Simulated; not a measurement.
## Abstraction of Br: CH2Br2 + C2HF2 → CH2Br + C2HBrF2

Species: CH2Br2 (dibromomethane) `BrCBr`, singlet; C2HF2 `F/[C]=C\F`, doublet; CH2Br `[CH2]Br`, doublet; C2HBrF2 `F/C=C(\F)Br`, singlet. A radical takes Br: the energy is the difference in strength between two C–Br bonds in different surroundings.

Shapes, held fixed at every level: PBE0-D4/def2-TZVP. Programs: an electronic-structure code. Electronic energies: no zero-point or thermal term.

```json
{"level": "HF/def2-TZVPP", "kind": "Hartree–Fock", "ΔE (kJ/mol)": "-44.3", "core time (sum over the molecules)": "–"}
{"level": "PBE-D4/def2-TZVPP", "kind": "GGA", "ΔE (kJ/mol)": "-61.5", "core time (sum over the molecules)": "23 s"}
{"level": "r2SCAN-D4/def2-TZVPP", "kind": "meta-GGA", "ΔE (kJ/mol)": "-65.3", "core time (sum over the molecules)": "49 s"}
{"level": "B3LYP-D4/def2-TZVPP", "kind": "global hybrid", "ΔE (kJ/mol)": "-61.5", "core time (sum over the molecules)": "36 s"}
{"level": "PBE0-D4/def2-TZVPP", "kind": "global hybrid", "ΔE (kJ/mol)": "-63.0", "core time (sum over the molecules)": "29 s"}
{"level": "wB97M-V/def2-TZVPP", "kind": "range-separated hybrid", "ΔE (kJ/mol)": "-64.9", "core time (sum over the molecules)": "96 s"}
{"level": "B2PLYP/def2-TZVPP", "kind": "double hybrid", "ΔE (kJ/mol)": "-62.6", "core time (sum over the molecules)": "47 s"}
```

B2PLYP/def2-TZVPP gives ΔE = -62.6 kJ/mol; the levels span -65.3 to -44.3. The median of the levels is -62.6. No measured value is set beside it here. Spin contamination: C2HF2 (⟨S²⟩ up to 0.94). Open shells run unrestricted. Relativity is left out for Br. Outer-core shells of Br are correlated, in sets that cover them unevenly. Core time is wall time times threads, on shared x86 and Arm servers, and rough.

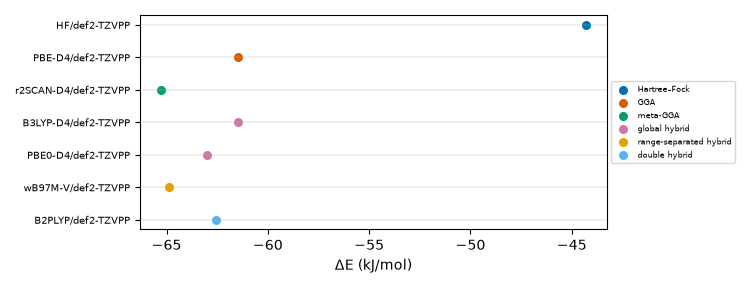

The values of the table, level by level.

Run times: 31 timed runs behind this (inputs of 4 to 6 atoms) needed 1.2 s to 4.1 min of wall time each (median 4.8 s), on 2 to 4 threads of Arm Neoverse V1 (where recorded). Among them: PBE-D4/def2-TZVPP single point (4 runs, 4 to 6 atoms), 1.2 to 4.7 s each; B3LYP-D4/def2-TZVPP single point (4 runs, 4 to 6 atoms), 2.1 to 8 s each; r2SCAN-D4/def2-TZVPP single point (4 runs, 4 to 6 atoms), 2.8 to 11 s each; PBE0-D4/def2-TZVP vibrational analysis (3 runs, 4 to 5 atoms), 26 to 53 s each. This isn't a like-for-like benchmark. Some hosts were shared, and the program was a development build.
